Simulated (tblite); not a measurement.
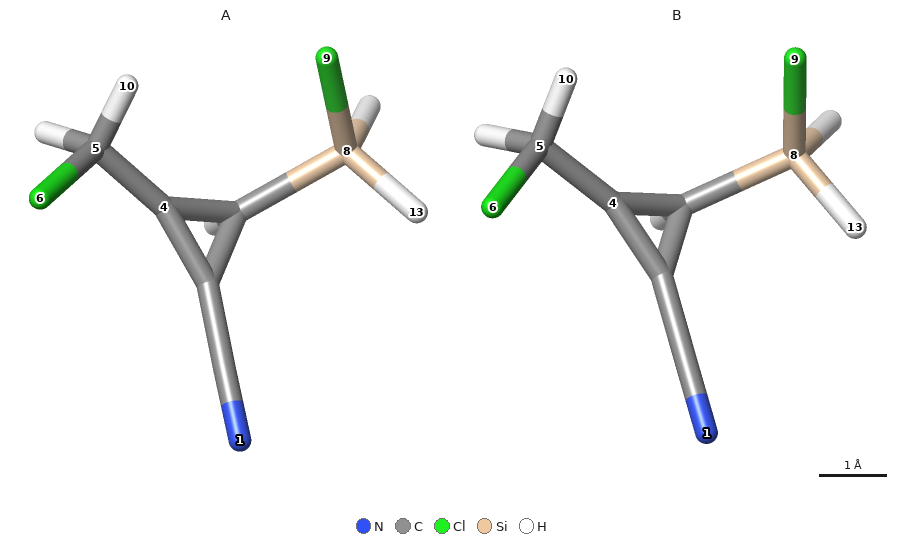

Two geometries of C5H5Cl2NSi, drawn at one scale. One is the start of a relaxation, the other its converged end. A stick model, seen at a tilt.

Method: GFN2-xTB geometry optimisation, gas phase in tblite. 

### Which geometry has the lower energy?

Structure A is the relaxed one. After 48 geometry steps the energy has fallen by 40.5 kJ/mol. The largest move after the best rigid fit is that of an H atom, 0.30 Å. Largest moves by element: H 0.30 Å, Cl 0.28 Å, N 0.26 Å, C 0.18 Å, Si 0.09 Å. Near-neighbour distances that change, for instance: C–C 1.447 → 1.372 Å, C–C 1.515 → 1.453 Å, Cl–Si 2.070 → 2.018 Å, C–C 1.491 → 1.534 Å. Among the angles between lasting bonds that change: C–C–Si 111.4° → 120.1°, C–Si–Cl 114.1° → 107.2°, H–Si–H 106.6° → 113.0°. The run took 0.71 s on 1 thread of Intel(R) Xeon(R) Processor @ 2.70GHz (shared host).
